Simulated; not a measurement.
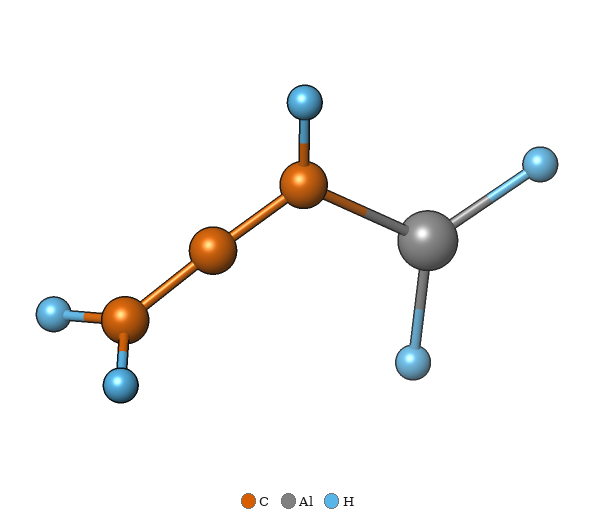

Computed geometry: PBE0-D4/def2-TZVP optimisation. No frequency run is at hand to confirm it as a minimum. Properties computed with RKS PBE-D4/def2-TZVPP.

What is the dispersion correction?

Answer. −15.2 kJ/mol.

Timing: the PBE-D4/def2-TZVPP run behind this (9 atoms in its input) needed 2.3 s of wall time on 2 threads of Arm Neoverse V1. The host was shared with other jobs. The program was a development build.
